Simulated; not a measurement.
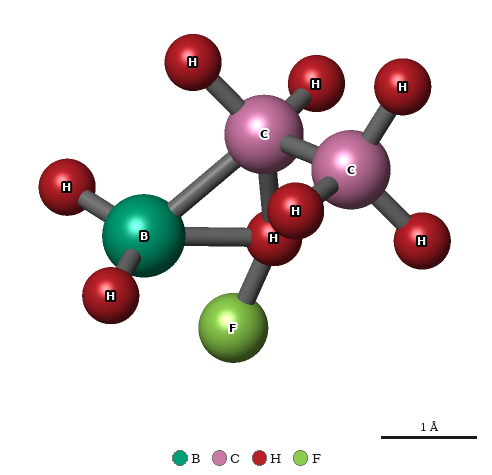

C₂H₈BF, before the saddle-point search. Style: ball-and-stick. Shown from a free direction.

The reaction that was planned forms B1–F7, C2–H6 and breaks B1–C2, H6–F7 (atoms numbered from 1 in input order).

All numbers below come from RKS PBE0-D4/def2-TZVP.

Input
```yaml
crystal:
  periodic: [false, false, false]
  atoms:
    - {symbol: B, position_ang: [-0.003816, 0.531940, 1.293740]}
    - {symbol: C, position_ang: [0.165352, -0.580171, 0.008351]}
    - {symbol: C, position_ang: [-0.480287, -0.249605, -1.332170]}
    - {symbol: H, position_ang: [-1.023970, 1.162307, 1.164669]}
    - {symbol: H, position_ang: [0.306260, 0.053972, 2.357486]}
    - {symbol: H, position_ang: [1.040081, 0.512519, 0.278765]}
    - {symbol: F, position_ang: [1.262300, 1.480239, 0.825669]}
    - {symbol: H, position_ang: [1.123002, -1.124349, -0.122477]}
    - {symbol: H, position_ang: [-0.432086, -1.316281, 0.575692]}
    - {symbol: H, position_ang: [-1.475359, 0.194226, -1.182569]}
    - {symbol: H, position_ang: [0.115344, 0.479013, -1.904325]}
    - {symbol: H, position_ang: [-0.597022, -1.143909, -1.962830]}
basis:
  gaussian: {orbitals: def2-TZVP}
hamiltonian: {xc: pbe0, dispersion: d4}
saddle:
  f_tol: 0.01
  max_steps: 50
  order_check: false
  mode_guess:
    - [0.2624, 0.3521, 0.0690]
    - [0.1581, 0.0373, -0.1267]
    - [0.0193, 0.0075, -0.0412]
    - [0.0185, -0.0342, -0.0361]
    - [0.0026, -0.0154, -0.0182]
    - [-0.4571, -0.5794, -0.0687]
    - [-0.1585, 0.1364, 0.2786]
    - [0.0489, -0.1040, -0.0982]
    - [0.1019, 0.2070, 0.0713]
    - [0.0158, -0.0070, 0.0180]
    - [-0.0077, 0.0078, -0.0416]
    - [-0.0042, -0.0081, -0.0062]
```

Question: Where does the saddle-point search end?

Answer: The atom that moves furthest after the best rigid fit is H4 (0.062 Å). By element the largest moves are H 0.062 Å, F 0.053 Å, B 0.021 Å, C 0.015 Å. Among the contacts that change: B1–H4 1.206 → 1.193 Å, C2–H8 1.109 → 1.100 Å, C3–H10 1.100 → 1.091 Å, B1–H6 1.456 → 1.448 Å. The search converged after 14 steps with a largest force component of 0.0006 eV/Å and a curvature of −9.76 eV/Å² along the mode that it followed. The run took of the order of 6 core-minutes on a shared host.

Final geometry:

```xyz
12

B    -0.0031    0.5126    1.3009
C     0.1655   -0.5866    0.0090
C    -0.4657   -0.2475   -1.3356
H    -1.0271    1.1183    1.2077
H     0.3483    0.0541    2.3454
H     1.0040    0.5457    0.2613
F     1.2234    1.5110    0.8063
H     1.1061   -1.1438   -0.1103
H    -0.4579   -1.2978    0.5659
H    -1.4344    0.2341   -1.1924
H     0.1566    0.4406   -1.9131
H    -0.6160   -1.1409   -1.9453
```

After the run, drawn alike:

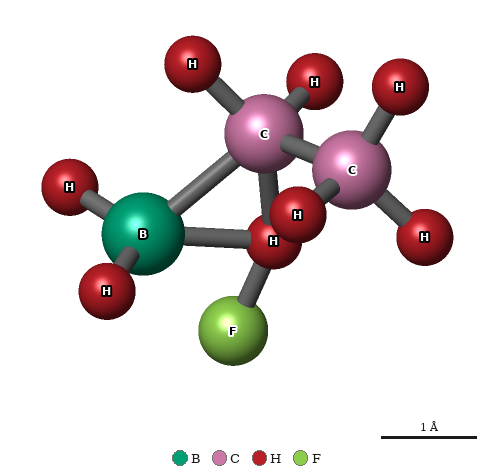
